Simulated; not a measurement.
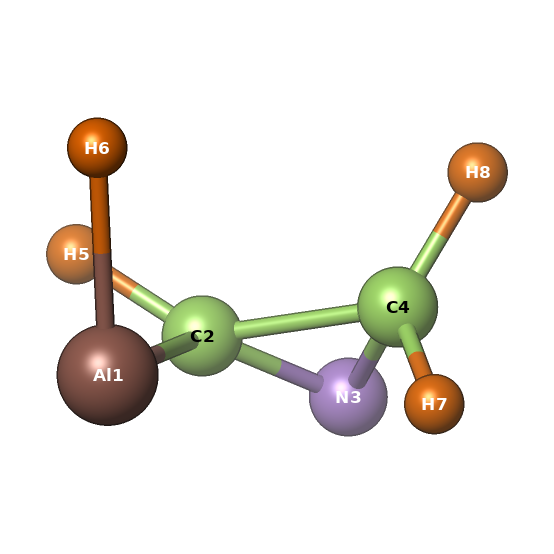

C2 lies behind Al1. The molecule seen a little off the Al1–C2 bond, Al1 in front. Depth is shown by fading: the farther an atom, the more it takes the colour of the background. The computed structure is the end point of a PBE0-D4/def2-TZVP optimisation. No frequency run is at hand to confirm it as a minimum.

> What is the torsion angle H6–Al1–C2–N3? The sign is positive where the front bond must turn clockwise to cover the back bond.

123°, anticlinal.

Timing: the PBE0-D4/def2-TZVP run behind this (8 atoms in its input) needed 29 s (wall time) on 2 threads of Intel Xeon Platinum 8488C. The host was shared, so the time is rough. The program was a development build.
